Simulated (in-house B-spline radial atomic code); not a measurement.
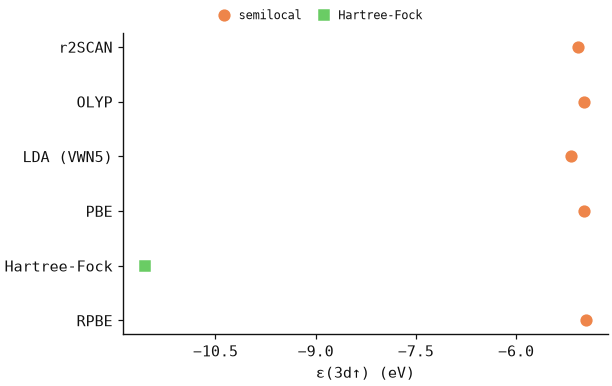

System: a free Ti atom, configuration [Ar] 3d2 4s2 (high spin). All runs are non-relativistic, spin-polarised and spherical, computed with an in-house B-spline radial code. Hartree-Fock is the average over the configuration. The plot shows the eigenvalue (eV) of the 3d up orbital by 6 methods.

Rank the methods.

The deepest is Hartree-Fock (−11.6) and the shallowest RPBE (−4.96), a spread of 6.59 eV. In order (eV): Hartree-Fock (−11.6), LDA (VWN5) (−5.17), r2SCAN (−5.07), PBE (−4.98), OLYP (−4.98), RPBE (−4.96). On the whole, exact exchange removes self-interaction and deepens occupied levels.

Cost: 6 timed runs behind this took 0.16 to 0.39 s of wall time each (median 0.23 s), on one thread (processor not recorded).
